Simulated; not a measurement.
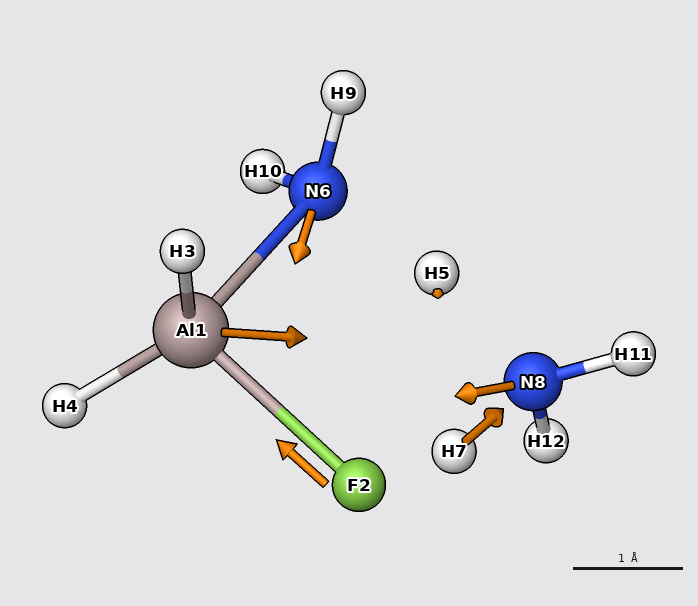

Arrows show the forces on the atoms, 0.3 Å of arrow for 1 eV/Å; forces under a tenth of the largest aren't drawn. Level of theory: PBE0-D4/def2-SVP.

Q: On which atom is the force largest, and how large is it?

A: On Al1: 2.89 eV/Å.

List the force components in the frame of the picture (x right, y up, z towards the viewer), in eV/Å.

```csv
atom,Fx,Fy,Fz
Al1,2.63,−0.18,−1.17
F2,−1.56,1.40,−0.14
H3,0.00,−0.01,0.00
H4,0.01,0.00,0.00
H5,0.01,−0.27,0.16
N6,−0.51,−1.63,1.22
H7,1.19,1.03,−1.48
N8,−1.79,−0.33,1.40
H9,−0.01,−0.01,0.00
H10,0.01,−0.01,0.00
H11,0.00,0.00,−0.01
H12,0.01,0.01,0.01
```

The PBE0-D4/def2-SVP run behind this (12 atoms in its input) needed 51 s (wall time) on 4 threads of Arm Neoverse V2. The host was shared, so the time is rough. The program was a development build.
